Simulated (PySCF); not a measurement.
**C2N2Tl (charge −1): density, localisation and related maps**

Input

```
mol = gto.M(atom='''
Tl     0.00000     0.00000    -0.67835
N      1.79781    -0.00000     0.92087
C      2.92288    -0.00000     1.28617
N     -1.79781     0.00000     0.92087
C     -2.92288     0.00000     1.28617''',
    basis={'Tl': 'def2-SVP', 'N': 'def2-SVP', 'C': 'def2-SVP'},
    ecp={'Tl': 'def2-SVP'},
    charge=-1, spin=0)
mf = dft.RKS(mol, xc='R2SCAN')
mf.grids.atom_grid = (75, 302)  # f atoms: at least (60, 302), unpruned
mf = mf.density_fit()  # Tl def2-universal-JKFIT, N def2-universal-JKFIT, C def2-universal-JKFIT
mf.conv_tol = 1e-09; mf.max_cycle = 55
mf.kernel(dm0)
```

Run with:

```sh
OMP_NUM_THREADS=2 python run.py
```

Core potentials replace the inner electrons of Tl.

These are results of PySCF 2.14.0, RKS r2SCAN, Tl def2-SVP with ECP60, N def2-SVP, C def2-SVP; non-relativistic Hamiltonian with scalar-relativistic core potentials where named; density fitting, not measurements.

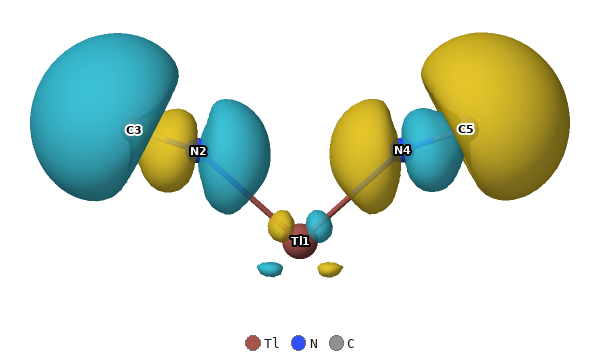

Figure 1. The HOMO−1 at ±0.06 Å⁻³ᐟ² (yellow and cyan are the two phases), seen across its widest extent.

Describe this orbital and give its energy.

It lies mainly on C3 (about 40 %), C5 (about 40 %), N4 (about 10 %) and N2 (about 10 %); it is symmetric in the molecular plane (an in-plane orbital: σ, lone-pair or in-plane π type). Its energy is −2.07 eV.

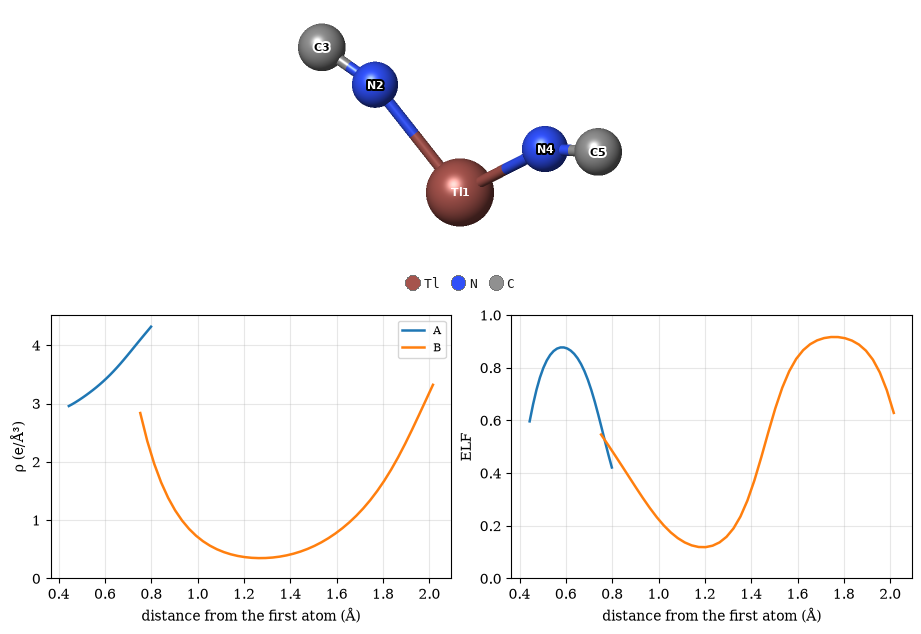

Figure 2. Electron density and ELF along straight lines between neighbouring atoms. The curves leave out the atomic cores. The structure is drawn too.

Which curve belongs to which contact (C–N and Tl–N)? The first atom named is at distance zero.

Curve A: C–N (1.18 Å): ρ at the midpoint is about 3.4 e/Å³; the ELF peaks at about 0.90 between the atoms: a multiple bond. Curve B: Tl–N (2.41 Å): ρ at the midpoint is about 0.37 e/Å³; the ELF peaks at about 0.90 in the valence shell of N, 0.7 Å from its nucleus, and drops to about 0.10 between the two atoms.

The PySCF run behind this (5 atoms in its input) needed 13 s of wall time on 2 threads of Arm Neoverse V1. The host was shared with other jobs.
